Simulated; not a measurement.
PaN2 (space group P-3m1, No. 164): the geometry relaxed at fixed volume with DFT LDA, scalar-relativistic, plane waves, PAW; the starting structure was generated, so it need not be a known form of this composition.

```cif
data_structure
_symmetry_space_group_name_H-M 'P-3m1'
_symmetry_Int_Tables_number 164
_cell_length_a 3.6164
_cell_length_b 3.6164
_cell_length_c 5.1220
_cell_angle_alpha 90.000
_cell_angle_beta 90.000
_cell_angle_gamma 120.000
_cell_volume 58.01
loop_
_atom_site_label
_atom_site_type_symbol
_atom_site_symmetry_multiplicity
_atom_site_Wyckoff_symbol
_atom_site_fract_x
_atom_site_fract_y
_atom_site_fract_z
_atom_site_occupancy
Pa1 Pa 1 a 0.00000 0.00000 0.00000 1
N1 N 2 d 0.33333 0.66667 0.15248 1
```

Bonds are taken as N–Pa below 2.5 Å. The graph is simplified in the usual way: terminal and isolated atoms are pruned, two-connected atoms become edges.

Derive the underlying net.

The result is a binodal (3,6)-connected, two-periodic (layers) net: N is a 3-connected node; Pa is a 6-connected node, in the ratio 2:1. It is the kgd net, known from the layers of CdI2 (1T type). The layers lie parallel to (001).

```json
{"node": "N", "links": "3", "point symbol": "4³", "coordination sequence": "3 12 9 24 15 36 21 48 27 60"}
{"node": "Pa", "links": "6", "point symbol": "4⁶·6⁶·8³", "coordination sequence": "6 6 18 12 30 18 42 24 54 30"}
```

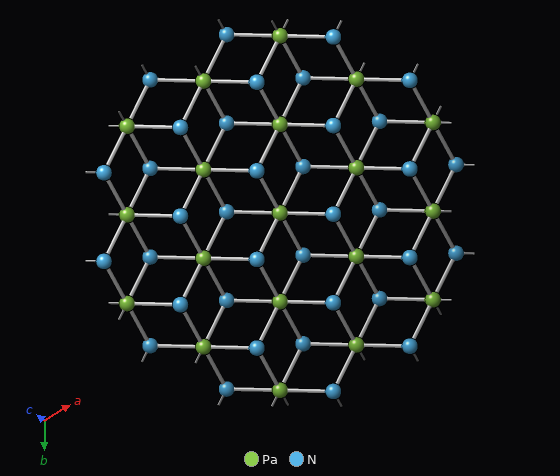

Nodes are coloured by element. One layer is drawn. Edges to nodes outside the piece are drawn as stubs.

The LDA fixed-volume relaxation behind this (3 atoms in its input) took 17 s on 4 threads (processor not recorded). The program was a development build.
